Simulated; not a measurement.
# Lattice dynamics of TePtSe monolayer, Janus

Task: relax TePtSe monolayer, Janus, then find its harmonic phonons.

Calculated with an electronic-structure code; DFT PBEsol, scalar-relativistic, plane waves, PAW.

## 1. The structure

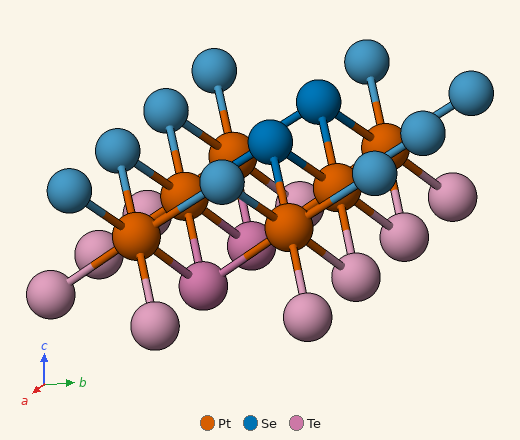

The starting structure, seen slightly off an axis (platinum orange, selenium blue, tellurium pink). 2×1×1 cells are drawn. Some periodic images of atoms are drawn too.

The cell holds 3 atoms: 1 Pt, 1 Se and 1 Te. Cell: a = 3.650 Å, b = 3.650 Å, c = 20.000 Å, α = 90.0°, β = 90.0°, γ = 120.0°. Vacuum lies along c.

## 2. Rough relaxation

A rough relaxation comes first, because large forces or stress need no tight tolerances yet.

The program solves this slab on a cell height of its own, 30.0 Å, in place of the one typed.

Input file input.yaml:

```yaml
crystal:
  lattice:
    - [3.65, 0.0, 0.0]
    - [-1.825, 3.16099, 0.0]
    - [0.0, 0.0, 20.0]
  atoms:
    - { symbol: Pt, position: [0.0, 0.0, 0.5] }
    - { symbol: Se, position: [0.333333, 0.666667, 0.575] }
    - { symbol: Te, position: [0.666667, 0.333333, 0.42] }
  periodic: [true, true, false]
kpoints:
  mp_grid: { grid: [6, 6, 1] }
hamiltonian:
  xc: pbesol
scf:
  occupations: { method: gaussian, width: 0.1 }
output:
  forces: true
  stress: true
  eigenvalues: true
relax:
  adjacent_minimum: "off"
  f_tol: 0.05
  max_steps: 80
  cell: { stress_2d_tol: 0.02 }
```

Command:

```bash
dft run input.yaml --threads 8 --pin off --max-ram 14336MiB --backend cpu --events-out ev --progress --plain --runs-dir out
```

Numbers of over 12 decimals in the logs are rounded to 6 here.

Log:

```text
[...]
F+E_penalty+E_count = -24710.47716073 eV   max|allowed force component| = 9.727e-3 eV/Å   (the final SCF, on the basis selected at the relaxed cell)
  cell:  # Å, volume = 383.9236 Å³
    - [3.844116, 0, 0]
    - [-1.922058, 3.329102, 0]
    - [0, 0, 30.0]
  atoms:
    - { symbol: Pt, position: [0, 0, 0.333607] }
    - { symbol: Se, position: [0.333333, 0.666667, 0.375935] }
    - { symbol: Te, position: [0.666667, 0.333333, 0.287124] }
[key lines of the parts left out:]
SCF converged after 10 iterations
Free energy (F): -24710.477161 eV
Fermi energy:    -4.746821 eV
P = ½ c Tr σ = 0.0051 N/m
```

Run time: 9.8 s. Hardware: 8 threads of Arm Neoverse V1, shared host; peak memory 0.86 GiB.

The steps of the relaxation:

```csv
step,energy less that of the first step (eV),largest force component (eV/Å),volume (Å³)
1,0.0000,1.2745,346.13
2,-0.1681,0.6955,356.31
3,-0.2877,0.1088,374.82
4,-0.2976,0.0486,383.32
5,-0.2977,0.0099,383.92
6*,-0.2993,0.0097,383.92
```

Relaxation steps marked * repeat the geometry before them on a plane-wave basis chosen anew for their cell, so energy and pressure can jump there.

Forces are held to the 6 operations that the run works with; a distortion that breaks them can't arise in this run.

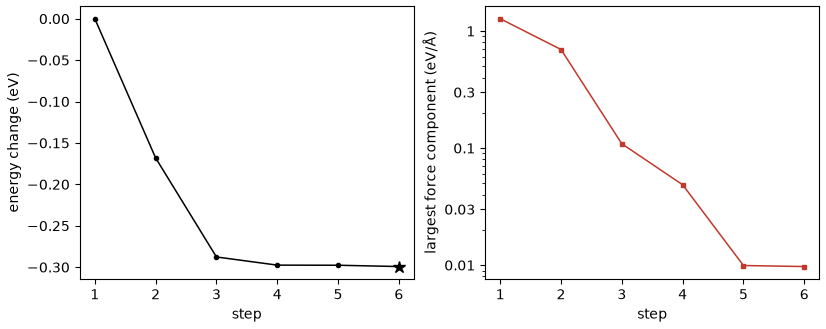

Energy and largest force along the relaxation. Stars mark steps on a basis chosen anew.

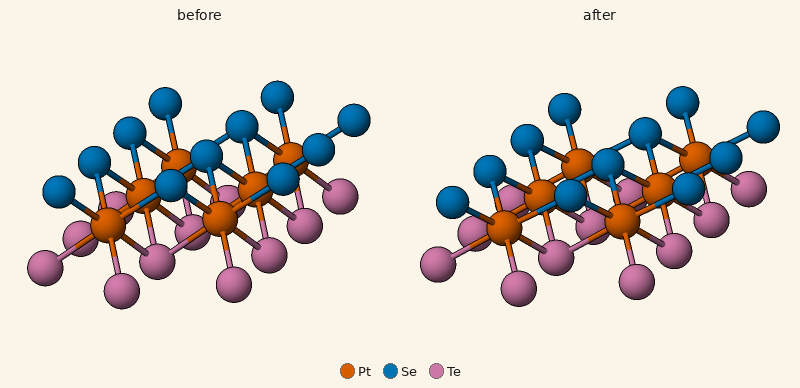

The structure before and after the relaxation, drawn at the same scale.

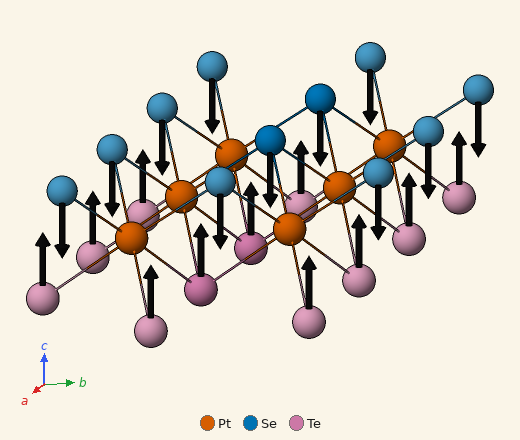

Displacements in the relaxation, exaggerated, measured against the changing cell; the longest in the cell stands for 0.22 Å. 2×1×1 cells are drawn. Some periodic images of atoms are drawn too.

```csv
cell as run,before,after,change
a (Å),3.650,3.844,+5.3 %
b (Å),3.650,3.844,+5.3 %
```

The atoms that moved most (Å, along periodic axes as changes of fractional coordinates times the final cell, across vacuum about the mean position):

```csv
atom,dx,dy,dz,length
Se2,0.000,0.000,-0.222,0.222
Te3,0.000,0.000,0.214,0.214
Pt1,0.000,0.000,0.008,0.008
```

Final coordinates:

```
Pt Se Te
1.0
     3.84412    0.00000    0.00000
    -1.92206    3.32910    0.00000
     0.00000    0.00000   30.00000
Pt Se Te
1 1 1
Cartesian
  0.0000 0.0000 10.0082
  0.0000 2.2194 11.2781
  1.9221 1.1097 8.6137
```

A gap read on the k-mesh alone can miss the band edges.

Numbers from this step:

```yaml
gap_on_the_k_mesh: 1.037 eV
direct_gap_on_mesh: 1.481 eV
area_per_atom: 4.266 Å²
```

The relaxation ends with a largest force component of 0.0097 eV/Å.

## 3. Bringing the structure to rest

Harmonic phonons are second derivatives at a point where the forces vanish, and they are wanted at zero stress, so atoms and cell are relaxed first.

Input file input.yaml:

```yaml
crystal:
  lattice:
    - [3.8441157524, 0.0, 0.0]
    - [-1.9220578762, 3.3291018967, 0.0]
    - [0.0, 0.0, 30.0]
  atoms:
    - { symbol: Pt, position: [0.0, 0.0, 0.3336071935] }
    - { symbol: Se, position: [0.3333333333, 0.6666666667, 0.3759354422] }
    - { symbol: Te, position: [0.6666666667, 0.3333333333, 0.2871240309] }
  periodic: [true, true, false]
kpoints:
  mp_grid: { grid: [9, 9, 1] }
hamiltonian:
  xc: pbesol
scf:
  occupations: { method: gaussian, width: 0.02 }
output:
  forces: true
  stress: true
  eigenvalues: true
  write_density: true
  write_potential: true
  elf: true
  volumetric_format: npy
relax:
  adjacent_minimum: "off"
  f_tol: 0.005
  max_steps: 80
  cell: { stress_2d_tol: 0.02 }
```

Log:

```text
[...]
Crystal: 3 atoms, lattice volume = 383.924 Å³
Basis set: ecut = 420 eV, 7493 PW (Γ), exchange–correlation on 54×54×432 points (8 copies of the dense FFT grid, shifted against one another)
Bands: 30, of which v1, the nominal top of the filled ones, is band 25 counted from 1 (24 counted from 0)
Symmetry: 6 space group operations
[...]
k-points: 12 of 81 (time reversal used)
[...]
SCF iter   1: F=—  HF=-24710.486505 eV  |F-HF|=—  |Δ(HF+E_count)|=         —  Δρ=2.00e-3  dr2=2.59e-2  ethr=1.77e-3  ⟨swp⟩=16.2  Hψ=2702  notcnv=0
[...]
SCF iter   9: F=-24710.480783 eV  HF=-24710.480783 eV  |F-HF|=1.40e-8  |Δ(HF+E_count)|=   4.44e-8  Δρ=8.69e-7  dr2=4.07e-9  ethr=1.25e-10  ⟨swp⟩=11.3  Hψ=2835  notcnv=0
SCF 1 converged in 9 iterations: F = -24710.480783 eV  dr2 = 4.07e-9
[...]
relax step   1: F+E_penalty+E_count = -24710.48078255 eV  Δ(F+E_penalty+E_count) = +0.000e0 eV  max|allowed force component| = 1.728e-2 eV/Å  Δτ_max = 0.0000 Å  P = -0.034 N/m  Ω = 383.924 Å³  fix = [c, alpha, beta]  reactions: c -0.000 N/m  (9 SCF iters, dr2 threshold 1.00e-7 eV, accepted)
Crystal: 3 atoms, lattice volume = 383.149 Å³
[...]
SCF iter   7: F=-24710.480781 eV  HF=-24710.480781 eV  |F-HF|=9.79e-10  |Δ(HF+E_count)|=   2.69e-8  Δρ=6.77e-7  dr2=4.03e-9  ethr=3.73e-11  ⟨swp⟩=17.2  Hψ=3279  notcnv=0
SCF 2 converged in 7 iterations: F = -24710.480781 eV  dr2 = 4.03e-9
relax step   2: F+E_penalty+E_count = -24710.48078117 eV  Δ(F+E_penalty+E_count) = +1.385e-6 eV  max|allowed force component| = 3.905e-2 eV/Å  Δτ_max = 0.0070 Å  P = -0.095 N/m  Ω = 383.149 Å³  energy of the carried Pulay correction = +3.177e-5 eV  fix = [c, alpha, beta]  (7 SCF iters, dr2 threshold 1.87e-8 eV, rejected (line search))
Crystal: 3 atoms, lattice volume = 383.358 Å³
[...]
SCF iter  10: F=-24710.480888 eV  HF=-24710.480888 eV  |F-HF|=7.28e-12  |Δ(HF+E_count)|=  1.46e-11  Δρ=1.07e-8  dr2=8.56e-13  ethr=1.00e-12  ⟨swp⟩=10.5  Hψ=2234  notcnv=0
SCF 3 converged in 10 iterations: F = -24710.480888 eV  dr2 = 8.56e-13
relax step   3: F+E_penalty+E_count = -24710.48088803 eV  Δ(F+E_penalty+E_count) = -1.055e-4 eV  max|allowed force component| = 3.405e-3 eV/Å  Δτ_max = 0.0034 Å  P = -0.025 N/m  Ω = 383.358 Å³  energy of the carried Pulay correction = +2.317e-5 eV  fix = [c, alpha, beta]  reactions: c -0.000 N/m  (10 SCF iters, accepted)
[...]
relax step   4: F+E_penalty+E_count = -24710.48089570 eV  Δ(F+E_penalty+E_count) = -7.672e-6 eV  max|allowed force component| = 2.026e-3 eV/Å  Δτ_max = 0.0002 Å  P = -0.009 N/m  Ω = 383.247 Å³  energy of the carried Pulay correction = +2.775e-5 eV  fix = [c, alpha, beta]  reactions: c -0.000 N/m  (6 SCF iters, dr2 threshold 9.89e-10 eV, accepted)
[...]
SCF iter   1: F=—  HF=-24710.480770 eV  |F-HF|=—  |Δ(HF+E_count)|=         —  Δρ=2.22e-6  dr2=1.94e-8  ethr=1.28e-6  ⟨swp⟩=6.8  Hψ=4016  notcnv=0
eigensolver tolerance schedule: the retry pair's looser diagonalisation over-reported the residual by 33144.72 of it (diagonalisation noise at an unbounded share of the residual, at the tolerance the schedule requests for it); recorded, not acted on — ethr = c·dr2/N_el stays at c = 1.0e-1
SCF iter   2: F=—  HF=-24710.480869 eV  |F-HF|=—  |Δ(HF+E_count)|=   1.00e-4  Δρ=3.15e-6  dr2=7.11e-8  ethr=3.87e-11  ⟨swp⟩=6.0  Hψ=1300  notcnv=0
[...]
SCF iter   8: F=-24710.480869 eV  HF=-24710.480869 eV  |F-HF|=9.09e-11  |Δ(HF+E_count)|=  6.55e-11  Δρ=7.39e-9  dr2=1.91e-13  ethr=1.00e-12  ⟨swp⟩=11.9  Hψ=2168  notcnv=0
SCF 5 converged in 8 iterations: F = -24710.480869 eV  dr2 = 1.91e-13
relax step   5: F+E_penalty+E_count = -24710.48086949 eV  Δ(F+E_penalty+E_count) = +2.621e-5 eV  max|allowed force component| = 2.018e-3 eV/Å  Δτ_max = 0.0000 Å  P = -0.008 N/m  Ω = 383.247 Å³  fix = [c, alpha, beta]  reactions: c -0.000 N/m  stress off target by 8.49e-3 N/m on what of the cell is left free  SCF on the basis re-selected at this cell (its energy is not comparable with the rows above)  (8 SCF iters)
basis re-selected at this cell: Δ(F+E_penalty+E_count) = +2.621e-5 eV, ΔP = +0.000 N/m vs the last step (what re-selecting the basis moved, of the pressure what is left beyond the Pulay correction that the steps carried, after the strain that the cell walked since its last selection, with what the two solves' SCF thresholds leave and, on support functions, any second-order correction that the steps lacked; it is no m [...]
WARN: The output density's exchange-correlation potential varies sharply where the density is thin. Do not read a vacuum level from v_tot or v_xc, or from such a field of the output density. On a cell that repeats whose density bears no net charge and no dipole along the vacuum's axis use v_es (v_loc + v_h of the components); under efield.dipole_correction with no amplitude use v_es + v_field, which holds any externa [...]
SCF converged after 8 iterations
Free energy (F): -24710.480869 eV
[...]
Internal energy: -24710.480869 eV  (E = F + TS)
E sigma→0 (E₀):  -24710.480869 eV
Fermi energy:    -4.731191 eV
[...]
--- Forces (eV/Å), atoms counted from 1 ---
  atom   1  Pt     0.00000000    -0.00000000     0.00103548
  atom   2  Se     0.00000000    -0.00000000    -0.00201807
  atom   3  Te    -0.00000000     0.00000000     0.00098261
  max |Σ_I F_I| component: 1.50e-8 eV/Å
--- 2D stress c σ (N/m, compression-positive) ---
       -0.008492      -0.000000      -0.000000
       -0.000000      -0.008492      -0.000000
       -0.000000      -0.000000      -0.000000
  P = ½ c Tr σ = -0.0085 N/m
--- Band table (eV; the first three rows and the last of 12) ---
  k-point 0: bands = [... 21 lower, -6.9554, -5.8394, -5.2433, -5.2433, -2.4362, -2.4362, -1.3502 (-1.3503°), -0.3730, ... 1 higher]
  k-point 1: bands = [... 21 lower, -7.2186, -5.7506, -5.4361, -5.3098, -3.3217, -2.6477, -0.9471 (-0.9478°), -0.0473, ... 1 higher]
  k-point 2: bands = [... 21 lower, -7.7123, -6.0684, -5.6657, -5.4488, -4.2166, -2.8799, -0.3553 (-0.3557°), -0.2659, ... 1 higher]
  k-point 11: bands = [... 21 lower, -8.2709, -7.5974, -6.7079, -6.5285, -4.2191, -3.4371, -0.1432, 1.6205, ... 1 higher]
  ° read free of the cell's end (the report's vacuum.weakly_bound_levels)
--- Relaxed structure (4 steps of the walk, 3 accepted, 1 SCFs on fresh bases) ---
[...]
cell:  # Å, volume = 383.2470 Å³
    - [3.840727, 0.0, 0]
    - [-1.920363, 3.326167, 0]
    - [0, 0, 30.0]
  atoms:
    - { symbol: Pt, position: [0, 0, 0.333609] }
    - { symbol: Se, position: [0.333333, 0.666667, 0.376053] }
    - { symbol: Te, position: [0.666667, 0.333333, 0.287005] }
```

Wall time 15 s (8 threads); peak memory 1 GiB.

Little changed from the start: no atom moved by 0.005 Å and no cell edge by 0.1 %.

This step gave:

| Quantity | Value |
| --- | --- |
| gap on the k-mesh | 1.024 eV |
| direct gap on mesh | 1.232 eV |
| area per atom | 4.258 Å² |

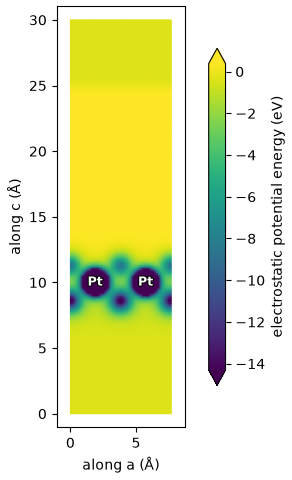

Electrostatic potential energy in the ac plane at fractional y = 0.000, with atoms of Pt within 0.2 Å of it. With pseudopotentials it is smooth inside the atoms' cores, unlike the true potential. The map starts off the cell's origin, so that atoms lie inside it.

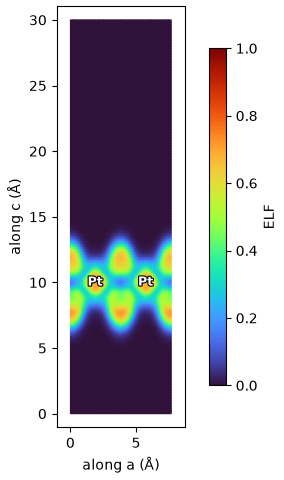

ELF in the ac plane at fractional y = 0.000, with atoms of Pt within 0.2 Å of it. It is the smooth field of the valence electrons, not physical close to the nuclei. The map starts off the cell's origin, so that atoms lie inside it.

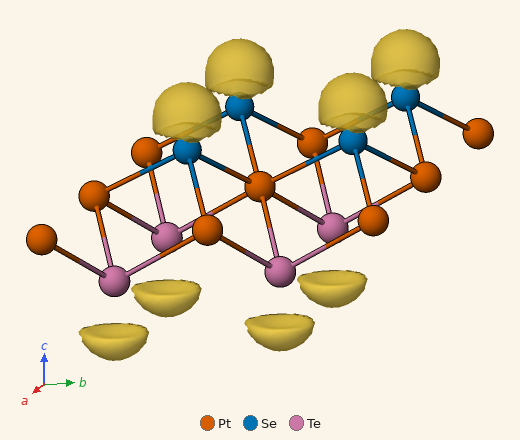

Surface of ELF = 0.81. 2×2×1 cells are drawn.

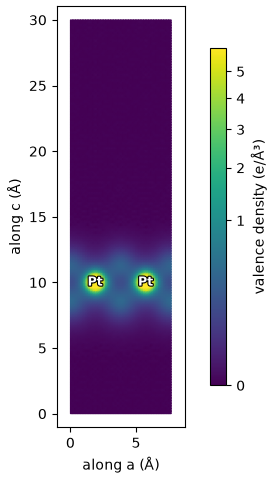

Valence density in the ac plane at fractional y = 0.000, with atoms of Pt within 0.2 Å of it. It is the smooth field of the valence electrons, not physical close to the nuclei. The map starts off the cell's origin, so that atoms lie inside it. The colour scale is stretched toward low values.

## 4. Tight relaxation

Phonons need a cell at rest on their own settings, so the relaxation is repeated with tight tolerances on forces and stress on the k mesh and occupations of the first response run.

input.yaml, the sections that differ from step 3:

```yaml
crystal:
  lattice:
    - [3.8407267876, 0.0, 0.0]
    - [-1.9203633938, 3.326166967, 0.0]
    - [0.0, 0.0, 30.0]
  atoms:
    - { symbol: Pt, position: [0.0, 0.0, 0.3336093969] }
    - { symbol: Se, position: [0.3333333333, 0.6666666667, 0.376052703] }
    - { symbol: Te, position: [0.6666666667, 0.3333333333, 0.2870045667] }
  periodic: [true, true, false]
scf:
  occupations: { method: fixed }
relax:
  adjacent_minimum: "off"
  f_tol: 0.001
  max_steps: 60
  cell: { stress_2d_tol: 0.002 }
# kpoints, hamiltonian, output: as in step 3
```

Log:

```text
[...]
Crystal: 3 atoms, lattice volume = 383.247 Å³
Basis set: ecut = 420 eV, 7493 PW (Γ), exchange–correlation on 54×54×432 points (8 copies of the dense FFT grid, shifted against one another)
Bands: 30, of which v1, the nominal top of the filled ones, is band 25 counted from 1 (24 counted from 0)
Symmetry: 6 space group operations
[...]
k-points: 12 of 81 (time reversal used)
[...]
° read free of the cell's end (the report's vacuum.weakly_bound_levels)
--- Relaxed structure (3 steps of the walk, 2 accepted, 1 SCFs on fresh bases) ---
[...]
cell:  # Å, volume = 383.2201 Å³
    - [3.840592, 0, 0]
    - [-1.920296, 3.326050, 0]
    - [0, 0, 30.0]
  atoms:
    - { symbol: Pt, position: [0, 0, 0.333611] }
    - { symbol: Se, position: [0.333333, 0.666667, 0.376050] }
    - { symbol: Te, position: [0.666667, 0.333333, 0.287006] }
[key lines of the parts left out:]
SCF converged after 11 iterations
Free energy (F): -24710.480870 eV
Fermi energy:    -5.243144 eV
P = ½ c Tr σ = -0.0015 N/m
```

It took 13 s on 8 threads; peak memory 1 GiB.

Little changed from the start: no atom moved by 0.005 Å and no cell edge by 0.1 %.

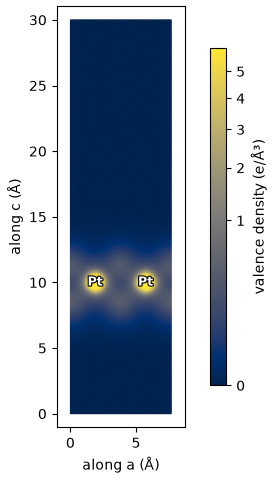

Valence density in the ac plane at fractional y = 0.000, with atoms of Pt within 0.2 Å of it. It is the smooth field of the valence electrons, not physical close to the nuclei. The map starts off the cell's origin, so that atoms lie inside it. The colour scale is stretched toward low values.

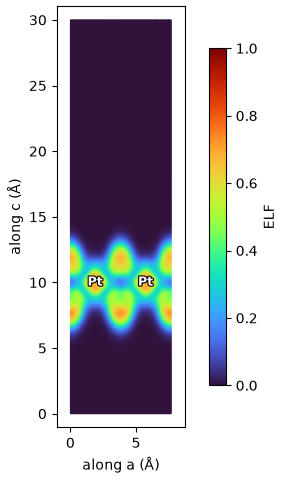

ELF in the ac plane at fractional y = 0.000, with atoms of Pt within 0.2 Å of it. It is the smooth field of the valence electrons, not physical close to the nuclei. The map starts off the cell's origin, so that atoms lie inside it.

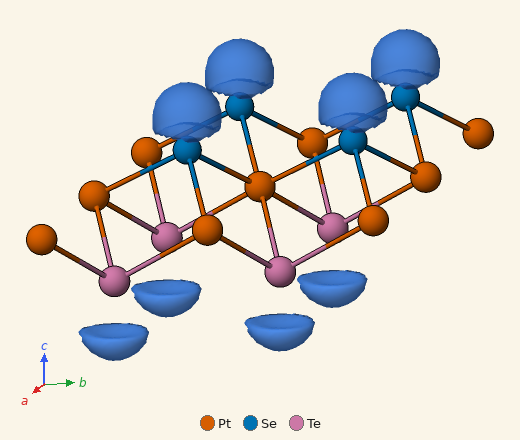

Surface of ELF = 0.81. 2×2×1 cells are drawn.

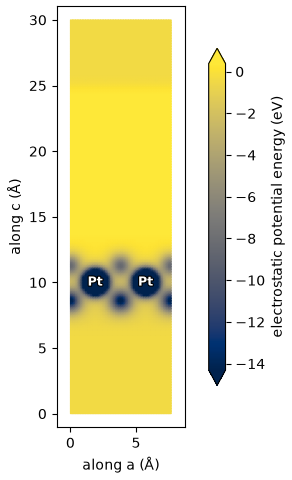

Electrostatic potential energy in the ac plane at fractional y = 0.000, with atoms of Pt within 0.2 Å of it. With pseudopotentials it is smooth inside the atoms' cores, unlike the true potential. The map starts off the cell's origin, so that atoms lie inside it.

The largest force component left is 0.19 meV/Å, within the tolerances set.

[end of part 1 of 3]

[Logs are printed without paths, hosts, clocks, repeated set-up lines and the standing remarks that a program may print on its own settings, such as how far it seeks lower states.]

[Hosts, paths, dates, database ids (printed as entryN), source tags and the programs' standing remarks are cut or masked in the printed files.]
